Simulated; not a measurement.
# The crystal structure of ZrC

ZrC (space group F4̄3m, No. 216), a = 5.091 Å. This is the relaxed structure, by PBE.

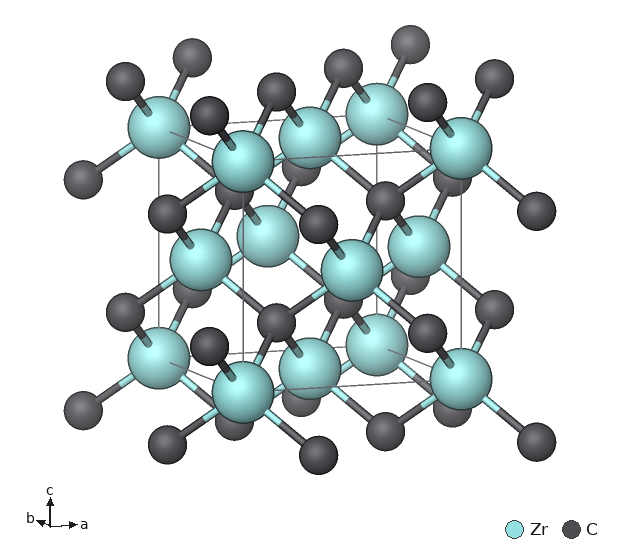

The frame is the conventional cell. Atoms beyond the cell are drawn where they complete the neighbours of those inside.

**How many C atoms surround each Zr, and how are they arranged?** Four C, at the corners of a regular tetrahedron, 2.20 Å away.

**And seen from C: to which atoms is it bound?** To four Zr.

**Which formula do these two numbers give?** Each Zr has 4 bonds to C and each C has 4 to Zr, so there is 4/4 = 1 C for each Zr: ZrC.

This arrangement was built for the calculation; it isn't taken from a measured crystal.

Cost of the run (cell relaxation, PBE, ZrC, 2 atoms, k-mesh 12×12×12, cutoff 420 eV): 6 s of wall time on 2 threads of Arm Neoverse V2, shared host.
